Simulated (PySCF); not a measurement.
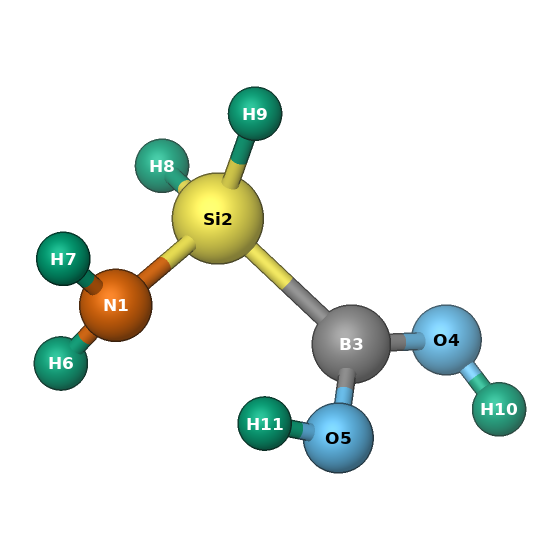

The geometry was computed by an optimisation with PBE0-D3(BJ)/def2-SVP. No frequency run is at hand to confirm it as a minimum. Properties computed with delta-SCF UKS B3LYP, pcX-2 on the ionised atom, pcseg-1 elsewhere, spin-free X2C (PySCF 2.14.0).

Give the core-electron binding energies (to vacuum; p and d levels without spin–orbit splitting) of N1 1s, Si2 1s, Si2 2p, B3 1s, O4 1s.

```tsv
atom	level	binding energy (eV)
N1	1s	404.8
Si2	1s	1845.1
Si2	2p	106.9
B3	1s	197.1
O4	1s	538.8
```

Time and hardware: the PySCF run behind this (11 atoms in its input) took 29 s of wall time on one thread of Arm Neoverse V1, with a peak memory of 0.53 GiB. The host was shared, so the time is rough.
